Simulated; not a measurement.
# Pair distribution of 43CaO–43SiO₂–14Al₂O₃ (mol %) glass

A 43CaO–43SiO₂–14Al₂O₃ (mol %) glass at 2.76 g/cm³. The cell comes from a melt at 4500 K, run with the pair potential of Pedone and co-workers (2006) and cooled to 300 K at 20 K/ps. After that cell and atoms were relaxed with PBE, which took the density from 2.90 to 2.76 g/cm³. g(r) compares the number of pairs at each distance with that of a uniform spread of atoms; distances are smeared by 0.07 Å. Other pairs aren't drawn.

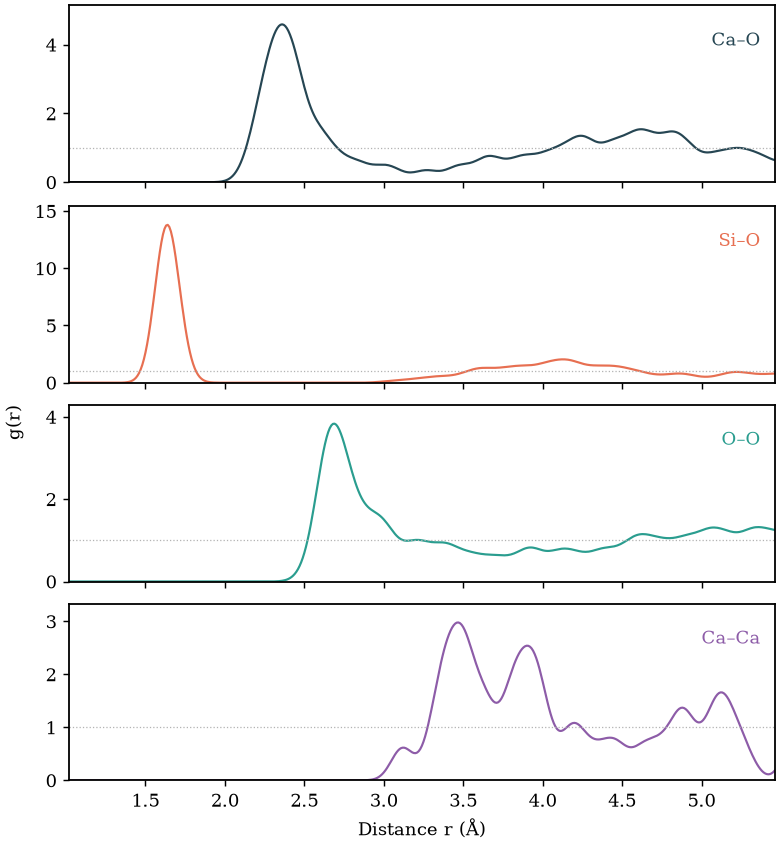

g(r) of Ca–O peaks at 2.4 Å. Counted to 3.2 Å, a Ca atom has 6.5 O neighbours on average, and 0.1 Å less or more makes that 6.4 or 6.7. The Si–O bonds average 1.65 Å, with a spread of 0.03 Å, and no Si–O pair lies between 1.74 and 3.03 Å, so neighbours can be counted without a choice of cutoff: every Si atom has four. The curves end at 5.5 Å, half the width of the periodic box.

Values given without a source come from calculations.

Run time: 5.2 min on 4 threads of Arm Neoverse V2, shared host (cell relaxation, PBE, Ca3Al2Si3O12, 100 atoms, k-mesh 1×1×1, cutoff 420 eV).
